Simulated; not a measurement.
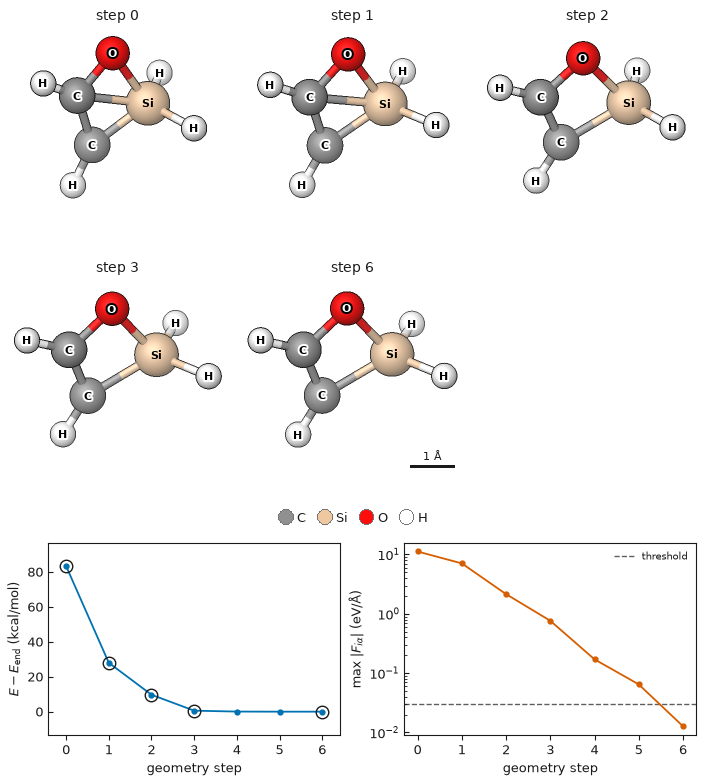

Frames of a relaxation of C$_{2}$H$_{4}$OSi, marked on the history of the run. The picture is a ball-and-stick view, seen at a tilt.



All numbers below come from an electronic-structure code, RKS PBE-D4/def2-SVP. Settings: force threshold 0.03 eV/Å; at most 250 steps.

Question: Describe the path.

Answer: An H atom moves most after the best rigid fit: 0.42 Å. Largest moves by element: H 0.42 Å, Si 0.22 Å, C 0.21 Å, O 0.08 Å. Some distances before and after: C–Si 1.765 → 2.178 Å, C–Si 1.588 → 1.850 Å, C–H 0.932 → 1.107 Å, C–O 1.288 → 1.384 Å. Among the angles between lasting bonds that change: C–O–Si 71.0° → 86.4°, C–Si–O 93.2° → 77.9°, O–C–H 101.5° → 116.3°. Over 6 geometry steps the energy falls by 83.4 kcal/mol. The largest force component goes from 11 to 0.013 eV/Å. Cost: 16 s on 2 threads of Arm Neoverse N1, on a shared host. From step 0 to 1: H atoms move most (0.19 Å), energy −55.4 kcal/mol. From step 1 to 2: the Si atom moves most (0.20 Å), energy −18.3 kcal/mol. From step 2 to 3: H atoms move most (0.19 Å), energy −9.11 kcal/mol. From step 3 to 6: H atoms move most (0.04 Å), energy −0.58 kcal/mol.
